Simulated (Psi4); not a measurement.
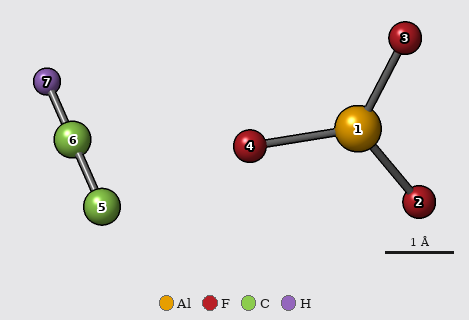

The structure as given in the input (ball-and-stick view, seen at a tilt; atoms are numbered from 1 in the order of the input). Sticks mark near contacts.

## C₂HAlF₃ (charge −1): interaction calculation (part 1 of 2)

The run: interaction calculation of C₂HAlF₃, charge −1, SMILES [F][Al]([F])[F].[C-]#C. Method and program: r2SCAN-3c/def2-mTZVPP, RKS (Psi4 1.11).

### Input (calc.py)
```python
import psi4

psi4.set_memory(1600000000)
psi4.set_num_threads(1)
psi4.set_output_file('c2half3.out', False)

mol = psi4.geometry("""
0 1
Al    -0.000200    -0.000290    -0.001260
F      1.630840    -0.027090     0.013490
F     -0.791540     1.425990    -0.016640
F     -0.839100    -1.398610     0.004400
--
-1 1
C     -2.162980    -3.453200     1.165090
C     -2.748820    -3.333590     0.080480
H     -3.254940    -3.230120    -0.857550
symmetry c1
no_reorient
no_com
""")

psi4.set_options({
    'reference': 'rks',
})

e = psi4.energy('r2scan-3c', bsse_type='nocp', molecule=mol)
print('E =', round(e, 9))
for k, v in sorted(psi4.core.scalar_variables().items()):
    print(f'{k:45s} {v:18.10f}')
```

Machine: 1 thread of Intel Xeon @ 2.50GHz (Skylake/Cascade Lake), 176 GiB of memory available, shared host.

Run as:
```bash
python calc.py
```

### Log
```
Psi4 1.11 release

  //>>>>>>>>>>>>>>>>>>>>>>>>>>>>>>>>>>>//
  //   ManyBody Setup: N-Body Levels 2 //
  //<<<<<<<<<<<<<<<<<<<<<<<<<<<<<<<<<<<//

    Model chemistry "(auto)" (§A):          3
        Number of 1-body computations:      2 (nocp: 2, cp: 0, vmfc_compute: 0)
        Number of 2-body computations:      1 (nocp: 1, cp: 0, vmfc_compute: 0)

    -----------------------------------------------------------------------
                               Psi4 1.11 release

    h
    h
    h

    -----------------------------------------------------------------------

    Memory:     1.5 GiB
    Threads:    1
                ecpint, einsums, f̶o̶r̶t̶e̶, gauxc, gcp, g̶d̶m̶a̶, geometric, g̶p̶u̶_̶d̶f̶c̶c̶,
                i̶n̶t̶e̶g̶r̶a̶t̶o̶r̶x̶x̶, i̶p̶i̶, libefp, m̶d̶i̶, m̶p̶2̶d̶, m̶r̶c̶c̶, ooo,
                o̶p̶e̶n̶f̶e̶r̶m̶i̶o̶n̶p̶s̶i̶4̶, pcmsolver, p̶s̶i̶4̶f̶o̶c̶k̶c̶i̶, p̶s̶i̶x̶a̶s̶,
                p̶y̶e̶i̶n̶s̶u̶m̶s̶, r̶e̶s̶p̶, s̶i̶m̶i̶n̶t̶, s̶n̶s̶m̶p̶2̶,
                v̶2̶r̶d̶m̶_̶c̶a̶s̶s̶c̶f̶

   => Loading Basis Set <=

    Name: DEF2-MTZVPP
    Role: ORBITAL
    Keyword: BASIS

   => R2SCAN3C: Empirical Dispersion <=

        a1 =       0.420000
        a2 =       5.650000
       alp =      16.000000
        s6 =       1.000000
        s8 =       0.000000
        s9 =       2.000000
        ga =       2.000000
        gc =       1.000000
        wf =       6.000000

         ---------------------------------------------------------
                                   SCF
                              RKS Reference
                        1 Threads,   1525 MiB Core
         ---------------------------------------------------------

  ==> Geometry <==

    Molecular point group: c1
    Full point group: C1

    Geometry (in Bohr), charge = 0, multiplicity = 1:

       Center              X                  Y                   Z               Mass
    ------------   -----------------  -----------------  -----------------  -----------------
         AL          -0.000377945225    -0.000548020576    -0.002381054918    26.981538530000
         F            3.081840954442    -0.051192680739     0.025492405432    18.998403162730
         F           -1.495793817345     2.694730557642    -0.031445042728    18.998403162730
         F           -1.585669191872    -2.642989856327     0.008314794952    18.998403162730

  Running in c1 symmetry.

  Rotational constants: A =      0.22238  B =      0.22233  C =      0.11118 [cm^-1]
  Rotational constants: A =   6666.79706  B =   6665.36875  C =   3333.04373 [MHz]
  Nuclear repulsion =  159.395255335653644

  Charge       = 0
  Multiplicity = 1
  Electrons    = 40
  Nalpha       = 20
  Nbeta        = 20

  ==> Algorithm <==

  SCF Algorithm Type is DF.
  DIIS enabled.
  MOM disabled.
  Fractional occupation disabled.
  Guess Type is SAD.
  Energy threshold   = 1.00e-06
  Density threshold  = 1.00e-06
  Integral threshold = 1.00e-12

  ==> Primary Basis <==

  Basis Set: DEF2-MTZVPP
    Blend: DEF2-MTZVPP
    Number of shells: 40
    Number of basis functions: 94
    Number of Cartesian functions: 101
    Spherical Harmonics?: true
    Max angular momentum: 2

  ==> DFT Potential <==

   => LibXC <=

    Version 7.1.2

   => Composite Functional: R2SCAN3C <=

    Deriv               =              1
    GGA                 =           TRUE
    Meta                =           TRUE

    Exchange Hybrid     =          FALSE
    MP2 Hybrid          =          FALSE

   => Exchange Functionals <=

    1.0000   XC_MGGA_X_R2SCAN

   => Correlation Functionals <=

    1.0000   XC_MGGA_C_R2SCAN

   => LibXC Density Thresholds  <==

    XC_MGGA_C_R2SCAN:  1.00E-15
    XC_MGGA_X_R2SCAN:  1.00E-11

   => Molecular Quadrature <=

    Radial Scheme          =       TREUTLER
    Pruning Scheme         =           NONE
    Nuclear Scheme         =       TREUTLER

    Blocking Scheme        =         OCTREE
    BS radius alpha        =              1
    Pruning alpha          =              1
    Radial Points          =             75
    Spherical Points       =            302
    Total Points           =          87616
    Total Blocks           =            726
    Max Points             =            255
    Max Functions          =             90
    Weights Tolerance      =       1.00E-15

   => Loading Basis Set <=

    Name: (DEF2-MTZVPP AUX)
    Role: JKFIT
    Keyword: DF_BASIS_SCF

  ==> Integral Setup <==

  DFHelper Memory: AOs need 0.026 GiB; user supplied 0.658 GiB.
  SCF_SUBTYPE=INCORE selected. In-core MEM_DF algorithm will be used.
  Using in-core AOs.

  ==> MemDFJK: Density-Fitted J/K Matrices <==

    J tasked:                   Yes
    K tasked:                    No
    wK tasked:                   No
    Memory [MiB]:               674
    Algorithm:                 Core
    Schwarz Cutoff:           1E-12
    Mask sparsity (%):       2.6030
    Fitting Condition:        1E-10

   => Auxiliary Basis Set <=

  Basis Set: (DEF2-MTZVPP AUX)
    Blend: DEF2-UNIVERSAL-JKFIT
    Number of shells: 113
    Number of basis functions: 359
    Number of Cartesian functions: 434
    Spherical Harmonics?: true
    Max angular momentum: 4

  Cached 100.0% of DFT collocation blocks in 0.459 [GiB].

  Minimum eigenvalue in the overlap matrix is 3.1430739094E-03.
  Reciprocal condition number of the overlap matrix is 7.4358612431E-04.
    Using symmetric orthogonalization.

  ==> Pre-Iterations <==

  SCF Guess: Superposition of Atomic Densities via on-the-fly atomic UHF (no occupation information).

   -------------------------
    Irrep   Nso     Nmo
   -------------------------
     A         94      94
   -------------------------
    Total      94      94
   -------------------------

  ==> Iterations <==

                           Total Energy        Delta E     RMS |[F,P]|

   @DF-RKS iter SAD:  -541.38925585177799   -5.41389e+02   0.00000e+00
   @DF-RKS iter   1:  -541.95340837038702   -5.64153e-01   9.24863e-03 DIIS/ADIIS
   @DF-RKS iter   2:  -541.42283905570139    5.30569e-01   1.69065e-02 DIIS/ADIIS
   @DF-RKS iter   3:  -542.17382500581095   -7.50986e-01   7.90177e-04 DIIS/ADIIS
   @DF-RKS iter   4:  -542.17514947962377   -1.32447e-03   1.34520e-04 DIIS/ADIIS
   @DF-RKS iter   5:  -542.17518151877493   -3.20392e-05   4.31408e-05 DIIS
   @DF-RKS iter   6:  -542.17518624105253   -4.72228e-06   6.65626e-06 DIIS
   @DF-RKS iter   7:  -542.17518633780196   -9.67494e-08   2.69485e-06 DIIS
   @DF-RKS iter   8:  -542.17518635693489   -1.91329e-08   1.84924e-07 DIIS
  Energy and wave function converged.

  ==> Post-Iterations <==

   Electrons on quadrature grid:
      Ntotal   =   40.0000699045 ; deviation = 6.990e-05

    Orbital Energies [Eh]
    ---------------------

    Doubly Occupied:

       1A    -55.837729     2A    -24.477519     3A    -24.477393
       4A    -24.477356     5A     -4.134750     6A     -2.678027
       7A     -2.669839     8A     -2.669838     9A     -1.141109
      10A     -1.129845    11A     -1.129702    12A     -0.469050
      13A     -0.429185    14A     -0.429106    15A     -0.408081
      16A     -0.395666    17A     -0.395583    18A     -0.389514
      19A     -0.389380    20A     -0.370525

    Virtual:

      21A     -0.065652    22A     -0.013583    23A      0.077928
      24A      0.077982    25A      0.199983    26A      0.212610
      27A      0.303455    28A      0.303584    29A      0.443025
      30A      0.443059    31A      0.488778    32A      0.488850
      33A      0.533333    34A      0.576752    35A      0.623888
      36A      0.623923    37A      0.636159    38A      0.662283
      39A      0.662375    40A      0.682779    41A      0.741472
      42A      0.741494    43A      0.756458    44A      0.756536
      45A      0.802661    46A      0.802762    47A      0.803018
      48A      0.823326    49A      0.931784    50A      0.931870
      51A      0.954778    52A      1.002331    53A      1.039972
      54A      1.234928    55A      1.235153    56A      1.313098
      57A      1.313244    58A      1.498200    59A      1.498354
      60A      1.638973    61A      2.017835    62A      2.317436
      63A      2.317527    64A      3.158906    65A      3.159012
      66A      3.181122    67A      3.181190    68A      3.233895
      69A      3.240291    70A      3.260523    71A      3.284409
      72A      3.284514    73A      3.309693    74A      3.310937
      75A      3.311104    76A      3.344886    77A      3.344941
      78A      3.383260    79A      3.383517    80A      3.383684
      81A      3.425455    82A      3.434733    83A      3.434836
      84A      3.437418    85A      3.593193    86A      3.697453
      87A      3.697581    88A      3.879889    89A      4.202513
      90A      4.202521    91A      6.741822    92A     56.769132
      93A     57.031290    94A     57.031436

    Final Occupation by Irrep:
              A
    DOCC [    20 ]
    NA   [    20 ]
    NB   [    20 ]

  @DF-RKS Final Energy:  -542.17518635693489

   => Energetics <=

    Nuclear Repulsion Energy =            159.3952553356536441
    One-Electron Energy =               -1073.9564199846115571
    Two-Electron Energy =                 422.5297533854266021
    DFT Exchange-Correlation Energy =     -50.1446281218619845
    Empirical Dispersion Energy =           0.0008530284582869
    VV10 Nonlocal Energy =                  0.0000000000000000
    Total Energy =                       -542.1751863569348870

Computation Completed

Properties will be evaluated at   0.000000,   0.000000,   0.000000 [a0]

Properties computed using the SCF density matrix

 Multipole Moments:

 ------------------------------------------------------------------------------------
     Multipole            Electronic (a.u.)      Nuclear  (a.u.)        Total (a.u.)
 ------------------------------------------------------------------------------------

 L = 1.  Multiply by 2.5417464519 to convert [e a0] to [Debye]
 Dipole X            :          0.0004862           -0.0015118           -0.0010256
 Dipole Y            :          0.0007700           -0.0021921           -0.0014221
 Dipole Z            :          0.0046523           -0.0096943           -0.0050420
 Magnitude           :                                                    0.0053382

 ------------------------------------------------------------------------------------

	total time  =          6 seconds =       0.10 minutes

    Psi4 run time: 0:00:06.97

    -----------------------------------------------------------------------
                               Psi4 1.11 release

    h
    h
    h

    -----------------------------------------------------------------------

    Memory:     1.5 GiB
    Threads:    1
                ecpint, einsums, f̶o̶r̶t̶e̶, gauxc, gcp, g̶d̶m̶a̶, geometric, g̶p̶u̶_̶d̶f̶c̶c̶,
                i̶n̶t̶e̶g̶r̶a̶t̶o̶r̶x̶x̶, i̶p̶i̶, libefp, m̶d̶i̶, m̶p̶2̶d̶, m̶r̶c̶c̶, ooo,
                o̶p̶e̶n̶f̶e̶r̶m̶i̶o̶n̶p̶s̶i̶4̶, pcmsolver, p̶s̶i̶4̶f̶o̶c̶k̶c̶i̶, p̶s̶i̶x̶a̶s̶,
                p̶y̶e̶i̶n̶s̶u̶m̶s̶, r̶e̶s̶p̶, s̶i̶m̶i̶n̶t̶, s̶n̶s̶m̶p̶2̶,
                v̶2̶r̶d̶m̶_̶c̶a̶s̶s̶c̶f̶

  ==> Geometry <==

    Molecular point group: c1
    Full point group: C1

    Geometry (in Bohr), charge = -1, multiplicity = 1:

       Center              X                  Y                   Z               Mass
    ------------   -----------------  -----------------  -----------------  -----------------
         C           -4.087439814843    -6.525602256431     2.201701011510    12.000000000000
         C           -5.194516968181    -6.299572114565     0.152085158577    12.000000000000
         H           -6.150945154798    -6.104042152364    -1.620534638886     1.007825032230

  Running in c1 symmetry.

  Rotational constants: A =      1.41907  B =      0.03749  C =      0.03652 [cm^-1]
  Rotational constants: A =  42542.74612  B =   1123.85241  C =   1094.92769 [MHz]
  Nuclear repulsion =   19.721552557614519

  Charge       = -1
  Multiplicity = 1
  Electrons    = 14
  Nalpha       = 7
  Nbeta        = 7

  ==> Primary Basis <==

  Basis Set: DEF2-MTZVPP
    Blend: DEF2-MTZVPP
    Number of shells: 21
    Number of basis functions: 43
    Number of Cartesian functions: 45
    Spherical Harmonics?: true
    Max angular momentum: 2

   => Molecular Quadrature <=

    Radial Scheme          =       TREUTLER
    Pruning Scheme         =           NONE
    Nuclear Scheme         =       TREUTLER
```

Run time: the Psi4 run behind this (7 atoms in its input) needed 30 s on one thread of Intel Xeon Platinum 8259CL (Skylake/Cascade Lake). The machine was shared with other jobs, which can slow a run.
